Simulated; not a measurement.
## Single-point calculation, with input and output: CuF

System: CuF (4 atoms in the cell).
Method: DFT, PBE, plane waves, PAW.

The structure was built on a prototype by a generator. The geometry comes from this level: r2SCAN.

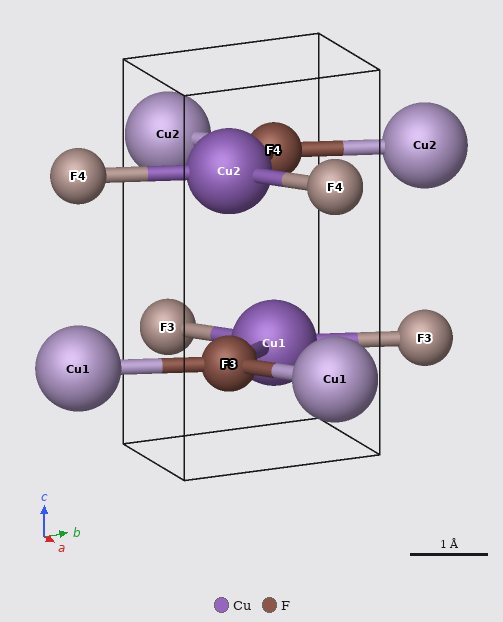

The structure as given in the input (ball-and-stick view of the cell of the calculation, seen slightly off an axis; neighbours outside the cell are drawn fainter; atoms are numbered from 1 in the order of the input). Near neighbours in the crystal (not all of them lie inside the picture): Cu has 3 F at 2.03 Å; F has 3 Cu at 2.03 Å.

### Outcome

- outcome: refused by the program
- space group (tolerance 0.01 Å): P6₃/mmc (194)
- hardware: 4 CPU threads, shared host

### Diagnosis

Some settings of this run were drawn to be unusual or wrong. The program refused the input: “invalid value for `scf.mixing.beta`: must be finite and in (0, 1]; got -0.3”

### Input file
```yaml
crystal:
  lattice:
    - [3.5086571495, 0.0, 0.0]
    - [-1.7543285748, 3.0385862246, 0.0]
    - [0.0, 0.0, 5.082519893]
  atoms:
    - { symbol: Cu, position: [0.3333333333, 0.6666666667, 0.25] }
    - { symbol: Cu, position: [0.6666666667, 0.3333333333, 0.75] }
    - { symbol: F, position: [0.6666666667, 0.3333333333, 0.25] }
    - { symbol: F, position: [0.3333333333, 0.6666666667, 0.75] }
kpoints:
  mp_grid: { grid: [6, 6, 4] }
hamiltonian:
  xc: pbe
scf:
  occupations: { method: fermi_dirac, width: 0.02 }
  n_extra_bands: 5
  mixing: { beta: -0.3 }
  max_iter: 56
output:
  forces: true
  stress: true
  eigenvalues: true
```

Command:
```bash
dft run input.yaml --threads 4 --pin off --max-ram 3686MiB --backend cpu --events-out ev --progress --plain --runs-dir out
```

### What the program printed
```
Error: invalid value for `scf.mixing.beta`: must be finite and in (0, 1]; got -0.3
```

Time and hardware: the run behind this (4 atoms in its input) lasted 0.02 s of wall time on 4 threads (processor not recorded). The program was a development build.
